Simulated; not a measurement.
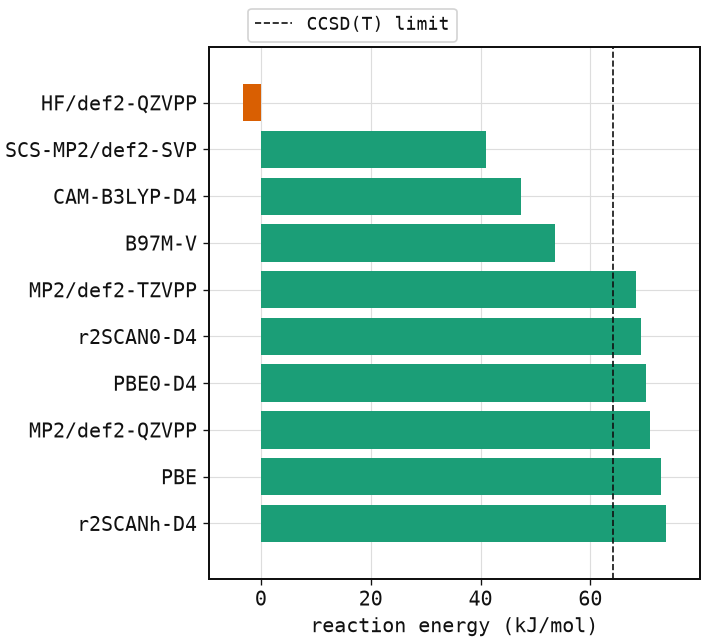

Electronic reaction energy of CH₇AlB₂ (B[CH](B)[AlH2]) + H₂ ([H][H]) → CH₆B₂ (BCB) + AlH₃ ([AlH3]) (SMILES in brackets) at several levels (functionals in def2-TZVPP unless a basis is named), isolated molecules at PBE0-D4 triple-zeta geometries, minima by their frequencies, no zero-point or thermal terms. The line is frozen-core CCSD(T) at the basis limit (MP2 extrapolated from triple and quadruple zeta, plus CCSD(T) less MP2 in a smaller set). No dispersion term is added to PBE. The distance of SCS-MP2/def2-SVP, MP2/def2-TZVPP and MP2/def2-QZVPP to the limit includes basis error.

> What do zero-point energy and temperature add?

Zero-point change 6.8 kJ/mol; at 298.15 K and 1 bar the CCSD(T) limit plus thermal terms gives an enthalpy of reaction of 69.4 and a free energy of 56.2 kJ/mol (harmonic PBE0-D4 modes, ideal gas).

> Which level comes closest to the line (CCSD(T) limit), and which misses most?

Closest MP2/def2-TZVPP (68.3 kJ/mol), against 64.1 kJ/mol; farthest HF/def2-QZVPP (−3.3 kJ/mol).
